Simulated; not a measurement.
A series of calculations on CH4O2Sn

## 1. Relaxation

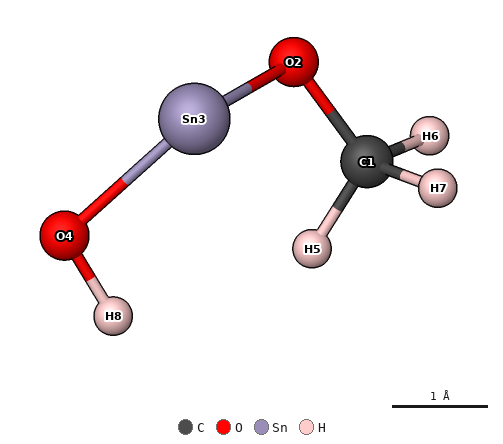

Starting structure of CH4O2Sn. A ball-and-stick model, seen at a tilt.

The run was meant to prepare an end point of a later path (torsion) calculation, from a guessed geometry; whether the relaxed structure still is that end point isn't judged here.

The calculation used RKS PBE-D4/def2-SVP.

Input file:
```yaml
crystal:
  periodic: [false, false, false]
  atoms:
    - { symbol: C, position_ang: [-0.1553, 1.1009, 0.0493] }
    - { symbol: O, position_ang: [0.7086, 0.5773, 0.9333] }
    - { symbol: Sn, position_ang: [1.3896, -1.0784, 0.0771] }
    - { symbol: O, position_ang: [0.0893, -2.4639, 0.0819] }
    - { symbol: H, position_ang: [-1.0552, 0.4494, -0.16] }
    - { symbol: H, position_ang: [-0.6074, 2.0944, 0.4805] }
    - { symbol: H, position_ang: [0.3201, 1.4136, -0.917] }
    - { symbol: H, position_ang: [-0.5975, -2.1504, -0.6009] }
basis:
  gaussian: { orbitals: def2-SVP }
hamiltonian:
  xc: pbe
  dispersion: d4
relax:
  f_tol: 0.015
  max_steps: 40
```

Command:
```bash
dft run input.yaml --threads 1 --pin off --max-ram 2048MiB --backend cpu --events-out ev --progress --plain --runs-dir out
```

> Where does the relaxation end?

Sn3 moves most after the best rigid fit: 0.78 Å. By element the largest moves are Sn 0.78 Å, H 0.52 Å, O 0.46 Å, C 0.11 Å. Some distances before and after: Sn3–O4 1.900 → 2.028 Å, C1–O2 1.342 → 1.401 Å, C1–H6 1.174 → 1.116 Å, O2–Sn3 1.984 → 2.038 Å. Bond angles that change, for instance: C1–O2–Sn3 105.2° → 127.1°, O2–Sn3–O4 111.9° → 98.8°, Sn3–O4–H8 103.6° → 114.1°. Among other motions, groups turn about O2–Sn3 by about 75°, Sn3–O4 by about 70°, C1–O2 by about 45°. Over 12 accepted moves (13 points after the start) the energy falls by 126.6 kJ/mol. The largest force component goes from 4.6 to 0.014 eV/Å. The line search rejected the trial step at point 6 of the run, counted from 0. The run took 58 s on 1 thread of Intel(R) Xeon(R) Processor @ 2.70GHz, on a shared host, peak memory 0.14 GiB.

Final geometry:

```xyz
8

C    -0.1978    1.0432   -0.0301
O     0.9822    0.5749    0.5617
Sn    1.5628   -1.3671    0.7780
O     0.0147   -2.2618   -0.1795
H    -1.0003    0.2667   -0.1343
H    -0.6360    1.8691    0.5784
H    -0.0106    1.4545   -1.0517
H    -0.6228   -1.6365   -0.5783
```

After the run, drawn alike:

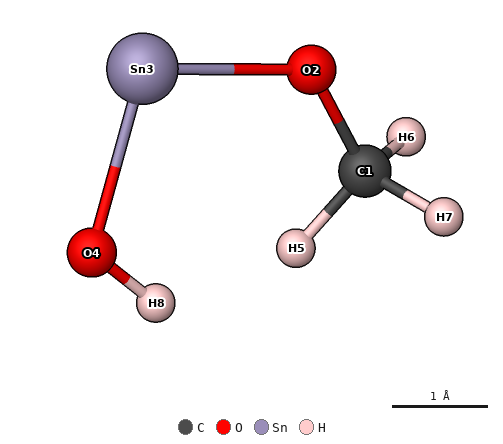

## 2. Relaxation

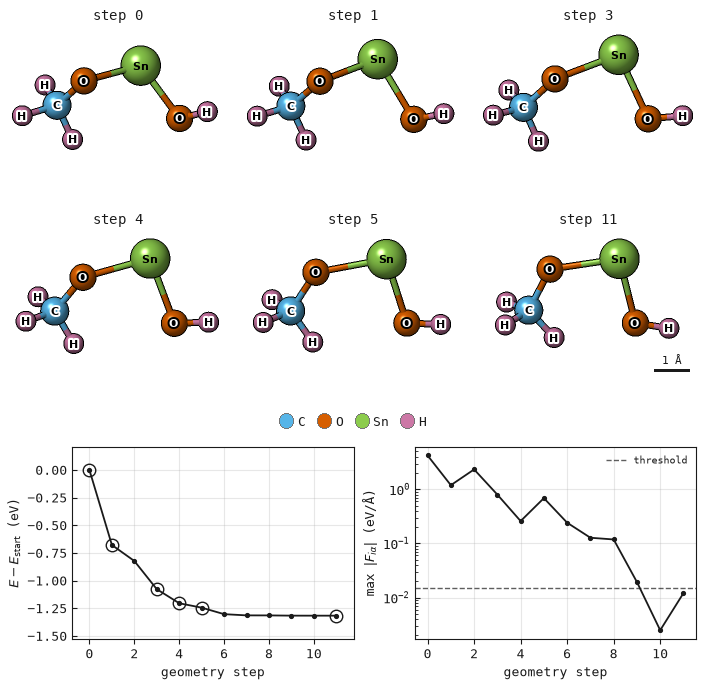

Frames of a relaxation of CH₄O₂Sn, marked on the history of the run. Style: ball-and-stick. Shown face on.

The run was meant to prepare an end point of a later path (torsion) calculation, from a guessed geometry; whether the relaxed structure still is that end point isn't judged here.

These are results of an electronic-structure code, RKS PBE-D4/def2-SVP, not measurements. Set-up: no spin polarisation; force threshold 0.015 eV/Å; at most 40 steps.

### What happens along the run?

The Sn atom moves most after the best rigid fit: 0.83 Å. By element the largest moves are Sn 0.83 Å, O 0.65 Å, H 0.60 Å, C 0.11 Å. Some distances before and after: O–Sn 1.900 → 2.039 Å, C–O 1.342 → 1.413 Å, C–H 1.174 → 1.116 Å, H–O 1.018 → 0.976 Å. Bond angles that change, for instance: C–O–Sn 105.2° → 125.1°, O–Sn–O 111.9° → 93.7°, Sn–O–H 103.6° → 112.3°. Among other motions, groups turn about O–Sn by about 75°, O–Sn by about 70°, C–O by about 60°. The energy falls by 1.316 eV in 11 geometry steps. The largest force component goes from 4.2 to 0.012 eV/Å. Cost: 42 s on 1 thread of Intel(R) Xeon(R) Processor @ 2.70GHz, with other jobs on the host, peak memory 0.14 GiB. From step 0 to 1: the Sn atom moves most (0.19 Å), energy −0.677 eV. From step 1 to 3: the Sn atom moves most (0.36 Å), energy −0.399 eV. From step 3 to 4: an O atom moves most (0.20 Å), energy −0.127 eV. From step 4 to 5: O and Sn atoms move most (0.19 Å), energy −0.040 eV. From step 5 to 11: an H atom moves most (0.24 Å), energy −0.072 eV.

## 3. Path

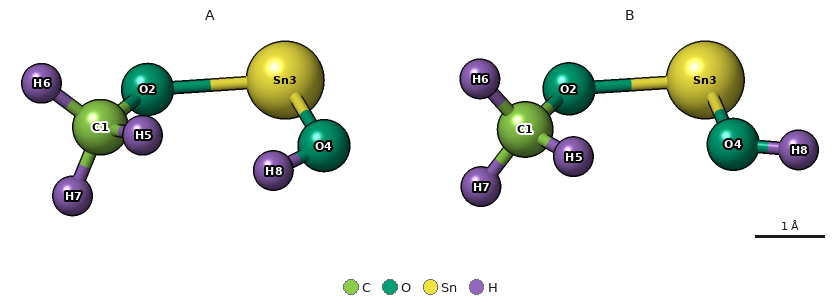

The two relaxed end points of a path for CH$_{4}$O$_{2}$Sn. A ball-and-stick model, seen from a free direction.

All numbers below come from RKS PBE-D4/def2-SVP.

Set-up: 5 movable images; climbing image; force threshold 0.03 eV/Å; iteration limit 60.

Start:
```xyz
8

C    -0.2041    1.0421   -0.0143
O     0.9956    0.5753    0.5378
Sn    1.5929   -1.3653    0.7190
O     0.0218   -2.2601   -0.2000
H    -1.0051    0.2621   -0.1016
H    -0.6284    1.8601    0.6144
H    -0.0497    1.4636   -1.0372
H    -0.6307   -1.6349   -0.5739
```

End:
```xyz
8

C    -0.1695    1.2014   -0.0311
O     1.0322    0.6564    0.4752
Sn    1.4630   -1.3150    0.5709
O    -0.3208   -1.8786   -0.2411
H    -0.8924    0.4282   -0.3762
H    -0.6676    1.8193    0.7528
H     0.0506    1.8797   -0.8890
H    -0.4032   -2.8484   -0.3173
```

> Predict the minimum-energy path and its barrier.

The energy climbs by 16.1 kJ/mol to image 4 and then falls by 14.6 kJ/mol, so the end point sits at +1.5 kJ/mol. The motion is a rotation about the Sn3–O4 bond by about 175°. No bond forms or breaks between the ends. Bond angles that change up to the highest image, for instance: Sn3–O4–H8 114.1° → 118.7°, C1–O2–Sn3 127.1° → 124.5°. The band converged in 16 iterations, with a climbing image at the top. At the top, the vibrational analysis gives one imaginary mode (361i cm⁻¹), as a transition state must have.

Energies of the converged images:

```tsv
image	path (Å)	E (kJ/mol)
0	0.00	0.0
1	0.42	1.1
2	0.83	0.7
3	1.25	8.7
4	1.66	16.1
5	2.14	7.9
6	2.62	1.5
```

The geometry at the top of the path:

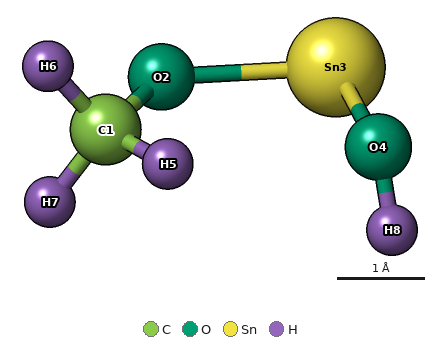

Cost: 4.1 min on 1 thread of Intel(R) Xeon(R) Processor @ 2.70GHz, on a shared host, peak memory 0.14 GiB.
